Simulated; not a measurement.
# Bands of WO₂ along high-symmetry lines

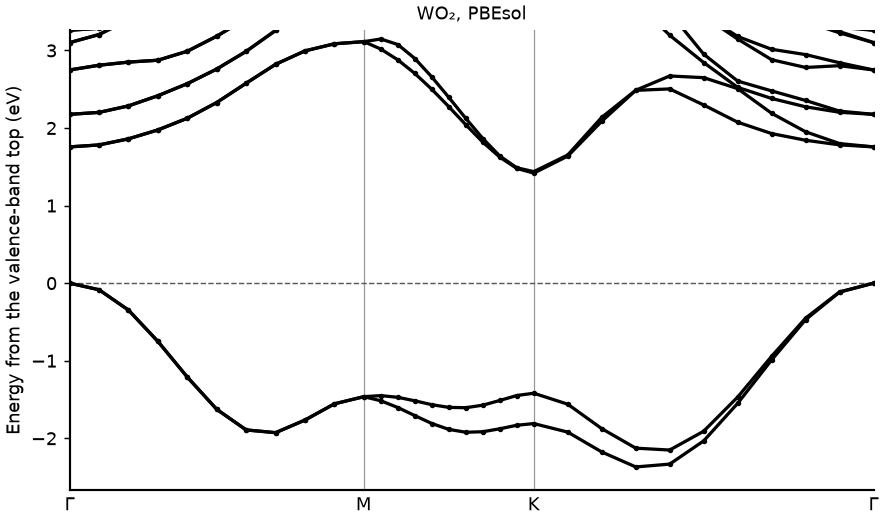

A single layer of WO₂ with a hexagonal cell, 2.5 Å from its lowest to its highest nuclei, a = 2.808 Å in the plane. The plot shows bands calculated with the PBEsol functional and spin–orbit coupling (a plane-wave cutoff of 420 eV and 9 × 9 × 1 k-points). Dots are the computed points. Zero is the top of the valence band.

Along this path the valence-band top lies at Γ and the conduction-band bottom at K. The gap between them is 1.42 eV and indirect; the smallest vertical gap is 1.76 eV, at Γ. Gaps from PBEsol tend to fall short of measured ones, often by a third or more.

| point | highest filled (eV) | lowest empty (eV) | difference (eV) |
| --- | --- | --- | --- |
| Γ | 0.00 | 1.76 | 1.76 |
| M | −1.46 | 3.11 | 4.58 |
| K | −1.42 | 1.42 | 2.84 |

Cost of the run (SCF and bands, PBEsol, spin-orbit, WO2, 3 atoms, k-mesh 9×9×1, cutoff 420 eV): 30 s of wall time on 4 threads of Arm Neoverse N1, shared host.
